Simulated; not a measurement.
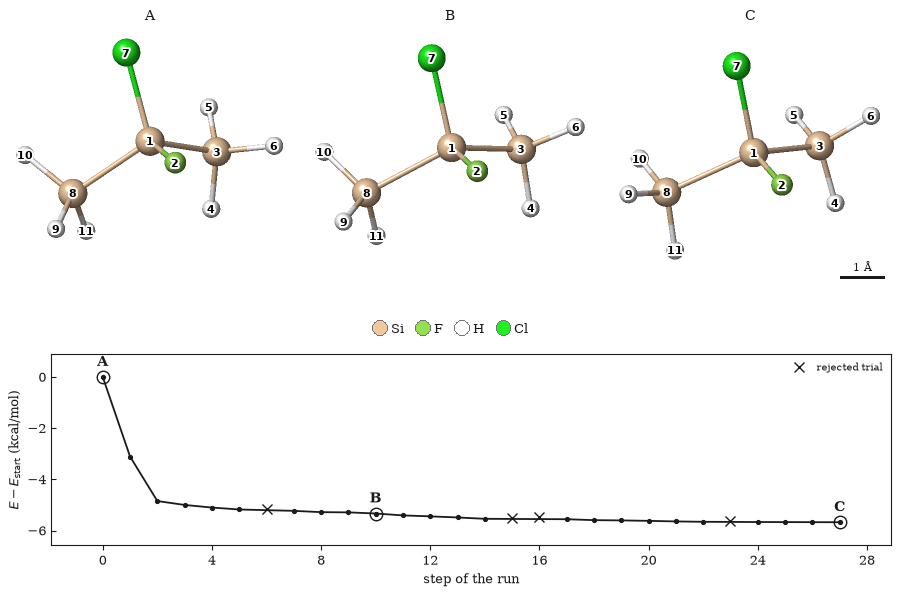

Frames of a relaxation of Si3H6ClF, marked on the history of the run. Style: ball-and-stick. Shown from a free direction.

The run prepares the start of a later molecular dynamics calculation, from a guessed geometry.

All numbers below come from an electronic-structure code, RKS r2SCAN/STO-3G. Set-up: no spin polarisation; force threshold 0.02 eV/Å; at most 40 steps.

Describe the path.

H9 moves most after the best rigid fit: 1.02 Å. Largest moves by element: H 1.02 Å, Cl 0.66 Å, F 0.54 Å, Si 0.28 Å. Among the contacts that change: Si1–Si3 2.220 → 2.279 Å, Si1–F2 1.590 → 1.645 Å, Si1–Cl7 2.128 → 2.147 Å, Si3–H4 1.460 → 1.447 Å. Bond angles that change, for instance: Si3–Si1–Si8 109.5° → 116.2°, F2–Si1–Cl7 109.5° → 104.5°, Si3–Si1–Cl7 109.5° → 106.6°. Among other motions, groups turn about Si1–Si8 by about 45°, Si1–Si3 by about 30°. After 23 accepted moves (27 points after the start) the energy has fallen by 5.67 kcal/mol. Largest force component: 2.2 eV/Å at the start, 0.013 eV/Å at the end. The line search rejected the trial steps at points 6, 15, 16, 23 of the run, counted from 0. The forces were under the threshold at step 11 (counted from 0), but the run went on from there. From step 0 to 10: H atoms move most (0.46 Å), energy −5.33 kcal/mol. From step 10 to 27: H9 moves most (0.72 Å), energy −0.34 kcal/mol.

| step | E − E(0), kcal/mol | largest force component, eV/Å | note |
| --- | --- | --- | --- |
| 0 | 0.00 | 2.2069 |  |
| 1 | -3.11 | 0.4692 |  |
| 2 | -4.85 | 0.1696 |  |
| 3 | -5.00 | 0.0523 |  |
| 4 | -5.10 | 0.0523 |  |
| 5 | -5.18 | 0.0357 |  |
| 6 | -5.14 | 0.2638 | rejected |
| 7 | -5.23 | 0.0816 |  |
| 8 | -5.28 | 0.0900 |  |
| 9 | -5.29 | 0.1740 |  |
| 10 | -5.33 | 0.1431 |  |
| 11 | -5.41 | 0.0128 |  |
| 12 | -5.44 | 0.1772 |  |
| 13 | -5.49 | 0.0989 |  |
| 14 | -5.54 | 0.0258 |  |
| 15 | -5.49 | 0.2302 | rejected |
| 16 | -5.46 | 0.1669 | rejected |
| 17 | -5.56 | 0.0205 |  |
| 18 | -5.59 | 0.0609 |  |
| 19 | -5.60 | 0.1020 |  |
| 20 | -5.62 | 0.0772 |  |
| 21 | -5.64 | 0.0082 |  |
| 22 | -5.66 | 0.0243 |  |
| 23 | -5.64 | 0.1451 | rejected |
| 24 | -5.67 | 0.0311 |  |
| 25 | -5.67 | 0.0450 |  |
| 26 | -5.67 | 0.0285 |  |
| 27 | -5.67 | 0.0132 |  |

Limits of the set-up: STO-3G is a minimal basis, so the numbers are rough.

The r2SCAN/STO-3G relaxation behind this (11 atoms in its input) needed 87 s on one thread of Intel Xeon Platinum 8488C (Sapphire Rapids), with a peak memory of 0.17 GiB. Command: `dft run input.yaml --threads 1 --pin off --max-ram 2048MiB --backend cpu --events-out ev --progress --plain --runs-dir out`. The host was shared, and the program was a development build.
